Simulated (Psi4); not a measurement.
# CH6SeSn (SMILES C[Se][SnH3]): a chain of runs

We compute a series of 10 runs (PBE-D4/def2-SVP, PBE0-D4/def2-TZVP, PBE-D4/def2-TZVPP, r2SCAN-D4/def2-TZVPP, B3LYP-D4/def2-TZVPP, PBE0-D4/def2-TZVPP, wB97M-V/def2-TZVPP, CCSD(T)/def2-TZVPP, and more) of CH6SeSn. 

Program for the calculation: Psi4 1.11.

**1. Starting point**

CH6SeSn has 9 atoms, charge 0, and is taken as a singlet. As SMILES, `C[Se][SnH3]`. The shape comes from GFN2-xTB, rattled, which is rough for such elements, and wasn't checked as a minimum. The run starts from this shape.

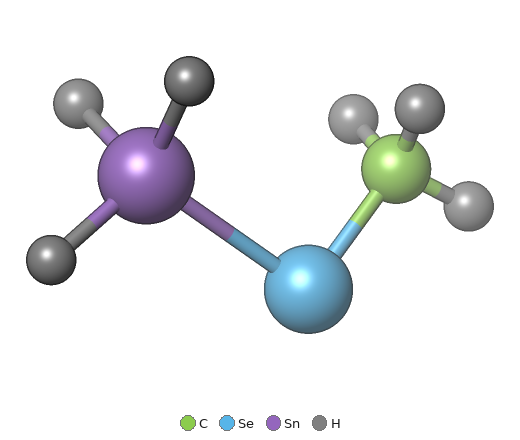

Viewed from a chosen angle; carbon green, selenium blue, tin purple, hydrogen grey.

**2. A structure relaxation at PBE-D4/def2-SVP (density fitting, core potential) (run 1)**

ch6sesn.inp reads:

```
memory 5500 MB

molecule {
  0 1
  C     -0.688407     1.111208    -1.097802
  Se    -0.552547    -0.759434    -1.212089
  Sn     0.739075    -1.171437     0.960608
  H     -1.343788     1.459484    -0.211981
  H      0.222367     1.636812    -1.013234
  H     -1.276452     1.428691    -1.966979
  H      2.170520    -0.300458     1.039712
  H      1.051969    -2.785945     1.158238
  H     -0.209682    -0.708889     2.298549
  symmetry c1
}

set {
  basis                   def2-SVP
  scf_type                df
  geom_maxiter            60
  max_force_g_convergence 0.0005
}

result, w = opt("pbe-d4", return_wfn=True)
```

Launch:

```console
psi4 -n 2 ch6sesn.inp ch6sesn.out
```

ch6sesn.out:

```text
Psi4 1.11 release

gradient() will perform analytic gradient computation.

   => Loading Basis Set <=

    Name: DEF2-SVP
    Role: ORBITAL
    Keyword: BASIS

    !!!  WARNING: ECP capability is in beta. Please check occupations closely.  !!!

   => PBE-D4(BJ,EEQ)ATM: Empirical Dispersion <=

        a1 =       0.385750
        a2 =       4.806885
       alp =      16.000000
        s6 =       1.000000
        s8 =       0.959481
        s9 =       1.000000
        ga =       3.000000
        gc =       2.000000
        wf =       6.000000

         ---------------------------------------------------------
                                   SCF
                              RKS Reference
                        2 Threads,   5245 MiB Core
         ---------------------------------------------------------

  ==> Geometry <==

    Molecular point group: c1
    Full point group: C1

    Geometry (in Angstrom), charge = 0, multiplicity = 1:

       Center              X                  Y                   Z               Mass
    ------------   -----------------  -----------------  -----------------  -----------------
         C           -0.857400795878     1.969899023644    -1.127425594358    12.000000000000
         SE          -0.721540795878     0.099257023644    -1.241712594358    79.916521800000
         SN           0.570081204122    -0.312745976356     0.930984405642   119.902201630000
[... 5 lines of this table left out ...]
         H           -0.378675795878     0.149802023644     2.268925405642     1.007825032230

  Running in c1 symmetry.

  Rotational constants: A =      0.31010  B =      0.04379  C =      0.03933 [cm^-1]
  Rotational constants: A =   9296.44074  B =   1312.90863  C =   1178.99749 [MHz]
  Nuclear repulsion =  313.064144011039275

  Charge       = 0
  Multiplicity = 1
  Electrons    = 68
  Nalpha       = 34
  Nbeta        = 34

  ==> Algorithm <==

  SCF Algorithm Type is DF.
  DIIS enabled.
  MOM disabled.
  Fractional occupation disabled.
  Guess Type is SAD.
  Energy threshold   = 1.00e-08
  Density threshold  = 1.00e-08
  Integral threshold = 1.00e-12

  ==> Primary Basis <==

  Basis Set: DEF2-SVP
    Blend: DEF2-SVP
    Number of shells: 46
    Number of basis functions: 102
    Number of Cartesian functions: 108
    Spherical Harmonics?: true
    Max angular momentum: 2

  Core potential: DEF2-SVP
    Number of shells: 4
    Number of ECP primitives: 18
    Number of ECP core electrons: 28
    Max angular momentum: 3

  ==> DFT Potential <==

   => LibXC <=

    Version 7.1.2

   => Composite Functional: PBE-D4BJEEQATM <=

    PBE GGA Exchange-Correlation Functional

    Deriv               =              1
    GGA                 =           TRUE
    Meta                =          FALSE

    Exchange Hybrid     =          FALSE
    MP2 Hybrid          =          FALSE

   => Exchange Functionals <=

    1.0000     XC_GGA_X_PBE

   => Correlation Functionals <=

    1.0000     XC_GGA_C_PBE

   => LibXC Density Thresholds  <==

    XC_GGA_C_PBE:  1.00E-12
    XC_GGA_X_PBE:  1.00E-15

   => Molecular Quadrature <=

    Radial Scheme          =       TREUTLER
    Pruning Scheme         =           NONE
    Nuclear Scheme         =       TREUTLER

    Blocking Scheme        =         OCTREE
    BS radius alpha        =              1
    Pruning alpha          =              1
    Radial Points          =             75
    Spherical Points       =            302
    Total Points           =         194004
    Total Blocks           =           1504
    Max Points             =            256
    Max Functions          =            101
    Weights Tolerance      =       1.00E-15

   => Loading Basis Set <=

    Name: (DEF2-SVP AUX)
    Role: JKFIT
    Keyword: DF_BASIS_SCF

  ==> Integral Setup <==

  DFHelper Memory: AOs need 0.056 GiB; user supplied 3.445 GiB.
  SCF_SUBTYPE=INCORE selected. In-core MEM_DF algorithm will be used.
  Using in-core AOs.

  ==> MemDFJK: Density-Fitted J/K Matrices <==

    J tasked:                   Yes
    K tasked:                    No
    wK tasked:                   No
    Memory [MiB]:              3528
    Algorithm:                 Core
    Schwarz Cutoff:           1E-12
    Mask sparsity (%):       3.3641
    Fitting Condition:        1E-10

   => Auxiliary Basis Set <=

  Basis Set: (DEF2-SVP AUX)
    Blend: DEF2-UNIVERSAL-JKFIT
    Number of shells: 167
    Number of basis functions: 667
    Number of Cartesian functions: 889
    Spherical Harmonics?: true
    Max angular momentum: 5

  Cached 100.0% of DFT collocation blocks in 0.396 [GiB].

  Minimum eigenvalue in the overlap matrix is 7.5906177251E-03.
  Reciprocal condition number of the overlap matrix is 1.4805169619E-03.
    Using symmetric orthogonalization.

  ==> Pre-Iterations <==

  SCF Guess: Superposition of Atomic Densities via on-the-fly atomic UHF (no occupation information).

   -------------------------
    Irrep   Nso     Nmo
   -------------------------
     A        102     102
   -------------------------
    Total     102     102
   -------------------------

  ==> Iterations <==

                           Total Energy        Delta E     RMS |[F,P]|

   @DF-RKS iter SAD: -2653.20735384962745   -2.65321e+03   0.00000e+00
[... 2 lines left out ...]
   @DF-RKS iter   3: -2656.73538568157346   -1.65339e+00   2.79615e-03 ADIIS/DIIS
[... 2 lines left out ...]
   @DF-RKS iter   6: -2656.79905758673704   -6.23156e-04   4.90432e-05 DIIS
[... 2 lines left out ...]
   @DF-RKS iter   9: -2656.79907445266781   -1.51249e-07   7.92447e-07 DIIS
[... 2 lines left out ...]
   @DF-RKS iter  12: -2656.79907445703520   -1.04592e-11   6.34874e-09 DIIS
[... 33 lines left out ...]
  @DF-RKS Final Energy: -2656.79907445703520
[... 5 lines left out ...]
    Two-Electron Energy =                1541.5544349957126542
[... 2 lines left out ...]
    VV10 Nonlocal Energy =                  0.0000000000000000
[... 16 lines left out ...]
 Dipole Y            :        -26.4196451           26.8257255            0.4060805
[... 128 lines left out ...]
	                                 ==> Convergence Check <==
[... 8 lines left out ...]
	  Convergence Criteria              o    5.00e-04 *             o             o             o~
[... 139 lines left out ...]
                           Total Energy        Delta E     RMS |[F,P]|
[... 3 lines left out ...]
   @DF-RKS iter   2: -2656.80665423147275    7.07305e-04   4.95579e-04 ADIIS/DIIS
[... 2 lines left out ...]
   @DF-RKS iter   5: -2656.80830326790056   -2.37766e-06   3.63783e-06 DIIS
[... 2 lines left out ...]
   @DF-RKS iter   8: -2656.80830337900443   -1.41699e-09   7.15769e-08 DIIS
[... 2 lines left out ...]
  Energy and wave function converged.
[... 16 lines left out ...]
    Nuclear Repulsion Energy =            308.9653731372993093
[... 2 lines left out ...]
    DFT Exchange-Correlation Energy =    -112.3517411728499837
[... 2 lines left out ...]
    Total Energy =                      -2656.8083033790453555
[... 16 lines left out ...]
 Dipole Z            :         52.4699293          -52.2696797            0.2002495
[... 92 lines left out ...]
	Measures of convergence in internal coordinates in au.
[... 76 lines left out ...]
    Weights Tolerance      =       1.00E-15
[... 39 lines left out ...]
   @DF-RKS iter   1: -2656.80903164409210    1.14254e-03   9.01646e-05 DIIS
[... 2 lines left out ...]
   @DF-RKS iter   4: -2656.80910261339341   -1.43838e-06   3.45635e-06 DIIS
[... 2 lines left out ...]
   @DF-RKS iter   7: -2656.80910271074345   -9.57698e-10   7.92242e-08 DIIS
[... 2 lines left out ...]
  Energy and wave function converged.
[... 16 lines left out ...]
    Nuclear Repulsion Energy =            308.9454981315858504
[... 2 lines left out ...]
    DFT Exchange-Correlation Energy =    -112.3532734369069885
[... 2 lines left out ...]
    Total Energy =                      -2656.8091027107825539
[... 16 lines left out ...]
 Dipole Z            :         52.8056173          -52.5659598            0.2396575
[... 92 lines left out ...]
	Measures of convergence in internal coordinates in au.
[... 76 lines left out ...]
    Weights Tolerance      =       1.00E-15
[... 33 lines left out ...]
   @DF-RKS iter   1: -2656.80917738762628   -9.34726e-05   3.75312e-05 DIIS
[... 2 lines left out ...]
   @DF-RKS iter   4: -2656.80918945320127   -2.32535e-07   1.64915e-06 DIIS
[... 2 lines left out ...]
   @DF-RKS iter   7: -2656.80918947323062   -2.66482e-10   3.10999e-08 DIIS
[... 8 lines left out ...]
    Final Occupation by Irrep:
[... 10 lines left out ...]
    One-Electron Energy =               -4390.6940492202211317
[... 2 lines left out ...]
    Empirical Dispersion Energy =          -0.0070609924658433
[... 16 lines left out ...]
 Dipole X            :         32.4741689          -32.3884813            0.0856876
[... 44 lines left out ...]
    Weights Tolerance      =       1.00E-15
[... 54 lines left out ...]
	   Step    Total Energy     Delta E     Max Force     RMS Force      Max Disp      RMS Disp
[... 91 lines left out ...]
                           Total Energy        Delta E     RMS |[F,P]|
[... 3 lines left out ...]
   @DF-RKS iter   2: -2656.80919342698826    4.51947e-07   1.10590e-05 DIIS
[... 2 lines left out ...]
   @DF-RKS iter   5: -2656.80919423889418   -9.56334e-10   1.56089e-07 DIIS
[... 2 lines left out ...]
  Energy and wave function converged.
[... 18 lines left out ...]
    Virtual:

      35A     -0.051168    36A     -0.019110    37A     -0.007845
      38A      0.016190    39A      0.027950    40A      0.066624
      41A      0.095766    42A      0.095964    43A      0.161235
[... 19 lines of this table left out ...]
     101A     14.964482   102A     51.706311

    Final Occupation by Irrep:
              A
    DOCC [    34 ]
    NA   [    34 ]
    NB   [    34 ]

  @DF-RKS Final Energy: -2656.80919423903379

   => Energetics <=

    Nuclear Repulsion Energy =            308.8225704022009950
    One-Electron Energy =               -4390.6444271759928597
    Two-Electron Energy =                1537.3734161296104048
    DFT Exchange-Correlation Energy =    -112.3536903812118766
    Empirical Dispersion Energy =          -0.0070632136401800
    VV10 Nonlocal Energy =                  0.0000000000000000
    Total Energy =                      -2656.8091942390337863

Computation Completed

Properties will be evaluated at   0.000000,   0.000000,   0.000000 [a0]

Properties computed using the SCF density matrix

 Multipole Moments:

 ------------------------------------------------------------------------------------
     Multipole            Electronic (a.u.)      Nuclear  (a.u.)        Total (a.u.)
 ------------------------------------------------------------------------------------

 L = 1.  Multiply by 2.5417464519 to convert [e a0] to [Debye]
 Dipole X            :         32.4388315          -32.3533542            0.0854773
 Dipole Y            :        -25.3934506           25.8089753            0.4155246
 Dipole Z            :         53.0115522          -52.7479953            0.2635569
 Magnitude           :                                                    0.4994290

 ------------------------------------------------------------------------------------

	total time  =          4 seconds =       0.07 minutes

         ------------------------------------------------------------
                                   SCF GRAD
         ------------------------------------------------------------

  ==> Geometry <==

    Molecular point group: c1
    Full point group: C1

    Geometry (in Angstrom), charge = 0, multiplicity = 1:

       Center              X                  Y                   Z               Mass
    ------------   -----------------  -----------------  -----------------  -----------------
         C           -0.893206752674     2.018325760868    -1.118748266607    12.000000000000
         SE          -0.695547804684     0.055248456347    -1.262249806187    79.916521800000
         SN           0.555857854116    -0.289590598234     0.945601874702   119.902201630000
[... 5 lines of this table left out ...]
         H           -0.429962483840     0.229695152017     2.272068837274     1.007825032230

  Nuclear repulsion =  308.822570402200995

   => Molecular Quadrature <=

    Radial Scheme          =       TREUTLER
    Pruning Scheme         =           NONE
    Nuclear Scheme         =       TREUTLER

    Blocking Scheme        =         OCTREE
    BS radius alpha        =              1
    Pruning alpha          =              1
    Radial Points          =             75
    Spherical Points       =            302
    Total Points           =         194155
    Total Blocks           =           1496
    Max Points             =            256
    Max Functions          =            101
    Weights Tolerance      =       1.00E-15

  -Total Gradient:
     Atom            X                  Y                   Z
    ------   -----------------  -----------------  -----------------
       1       -0.000228636091    -0.000220831218     0.000072069403
       2        0.000019882706     0.000143911570     0.000022236267
       3       -0.000034002190     0.000082816716    -0.000010022734
[... 5 lines of this table left out ...]
       9        0.000009665865    -0.000069490506     0.000013926579

	total time  =          2 seconds =       0.03 minutes

    			-----------------------------------------

    			 OPTKING 3.0: for geometry optimizations

    			        with contributions from

    			-----------------------------------------

	                            ===> Fragment 1 <==

	 Z (Atomic Numbers)          Masses                          Geom
	       6.000000            12.000000         -1.68791614  3.81408292 -2.11412783
	      34.000000            79.916522         -1.31439486  0.10440445 -2.38530644
	      50.000000            119.902202         1.05041911 -0.54724692  1.78692857
[... 5 lines of this table left out ...]
	       1.000000             1.007825         -0.81251134  0.43406093  4.29358784

	 - Coordinate -           - BOHR/RAD -       - ANG/DEG -
	 R(1,2)           =         3.738284           1.978215
	 R(1,4)           =         2.089876           1.105914
	 R(1,5)           =         2.090401           1.106192
[... 23 lines of this table left out ...]
	 D(3,2,1,6)       =        -3.157509        -180.911958

	        --- Internal Coordinate Step in ANG or DEG, aJ/ANG or AJ/DEG ---
	-------------------------------------------------------------------------------
	           Coordinate      Previous         Force          Change          New
	           ----------      --------        ------          ------        ------
	               R(1,2)       1.97821        0.00099        0.00060       1.97881
	               R(1,4)       1.10591        0.00038        0.00007       1.10599
	               R(1,5)       1.10619       -0.00058       -0.00030       1.10589
[... 23 lines of this table left out ...]
	           D(3,2,1,6)    -180.91196        0.00001        0.16904    -180.74291
	-------------------------------------------------------------------------------

	                                 ==> Convergence Check <==

	Measures of convergence in internal coordinates in au.

	Criteria marked as inactive (o), active & met (*), and active & unmet ( ).

	----------------------------------------------------------------------------------------------
	   Step    Total Energy     Delta E     Max Force     RMS Force      Max Disp      RMS Disp
	----------------------------------------------------------------------------------------------
	  Convergence Criteria              o    5.00e-04 *             o             o             o
	----------------------------------------------------------------------------------------------
	     5   -2656.80919424   -4.77e-06 o    1.21e-04 *    6.38e-05 o    5.29e-03 o    1.77e-03 o  ~
	----------------------------------------------------------------------------------------------

Next Geometry in Ang
	Fragment 1 (Ang)

	    C  -0.8931574791   2.0181236643  -1.1181790221
	   Se  -0.6922241092   0.0549906059  -1.2645833118
	   Sn   0.5567482606  -0.2895851871   0.9447644560
[... 5 lines of this table left out ...]
	    H  -0.4302921763   0.2350917730   2.2682837428

    Final optimized geometry and variables:
    Molecular point group: c1
    Full point group: C1

    Geometry (in Angstrom), charge = 0, multiplicity = 1:

    C           -0.893206752674     2.018325760868    -1.118748266607
    SE          -0.695547804684     0.055248456347    -1.262249806187
    SN           0.555857854116    -0.289590598234     0.945601874702
[... 5 lines of this table left out ...]
    H           -0.429962483840     0.229695152017     2.272068837274

    Psi4 run time: 0:00:40.08

[set-up sections that repeat, and orbital energies of the middle runs, are left out above]
```

Standard output:

```text
Optimizer: Optimization complete!
```

It took 42 s on 2 threads of Intel Xeon Platinum 8259CL at 2.50GHz (Skylake/Cascade Lake), shared host; peak memory 0.78 GiB.

The path in brief:

```tsv
step	energy from the first frame kept (eV)	largest force (eV/Å)
0	0.0000	3.4124
1	-0.2511	0.8379
2	-0.2729	0.2363
3	-0.2752	0.0673
4	-0.2754	0.0168
```

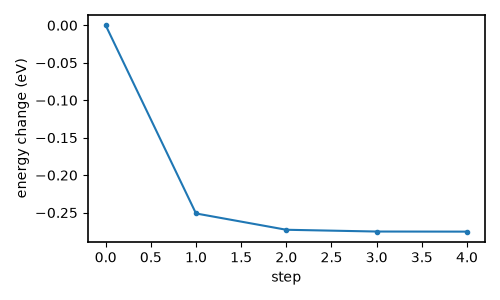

Energy along the run.

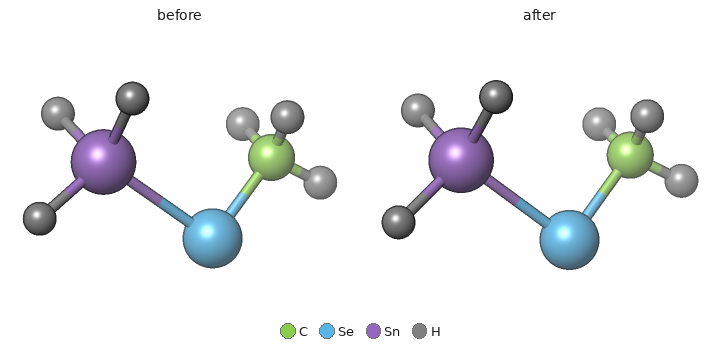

Before and after, at one scale.

After the run. Bond lengths: C1–Se2 1.978 Å, Se2–Sn3 2.561 Å, C1–H4 1.106 Å, C1–H5 1.106 Å, C1–H6 1.106 Å, Sn3–H7 1.732 Å, Sn3–H8 1.725 Å, Sn3–H9 1.732 Å. Some angles: C1–Se2–Sn3 96.9°, Se2–C1–H4 111.2°, Se2–C1–H5 111.1°, Se2–C1–H6 106.0°, Se2–Sn3–H7 109.5°, Se2–Sn3–H8 106.6°, Se2–Sn3–H9 110.0°, H4–C1–H5 110.4°, H4–C1–H6 109.1°, H5–C1–H6 108.9°.

(Continued in part 2 of 3.)
